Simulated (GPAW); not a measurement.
# The band structure of SnS₂

A single layer of SnS₂ with a hexagonal cell, 3.2 Å from its lowest to its highest nuclei, with a = 3.609 Å in the plane. The bands below were calculated in GPAW with the PBE functional (a plane-wave cutoff of 450 eV). Dots are the computed points. Zero is the top of the valence band.

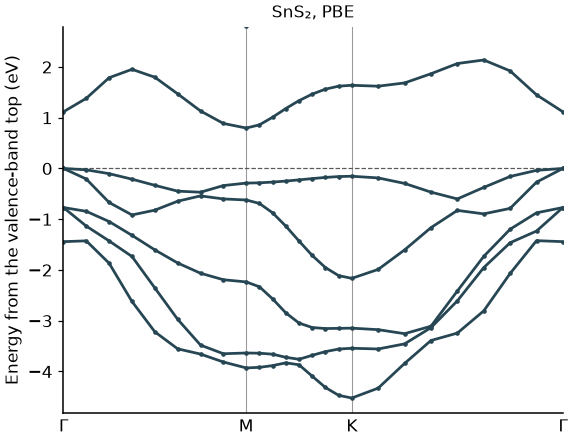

## Exercises

1. Where on the path does the valence band peak?
2. Where is the bottom of the conduction band?
3. Is the gap on this path direct, and how large is it?

## Answers

1. At Γ.
2. At M.
3. Indirect, 0.80 eV; the smallest vertical gap is 1.08 eV.

Spin–orbit coupling is left out.

Measured cost of this study's runs, whether or not they are used above (GPAW, PBE, SnS2, 3 atoms, cutoff 450 eV), all on 4 MPI ranks of Arm Neoverse V1, shared host:

| run | k-mesh | wall time |
| --- | --- | --- |
| SCF | 12×12×1 | 9.5 s |
| bands | – | 12 s |

Each time is that of one step. Some steps read the files of earlier runs, which need not all be listed here.
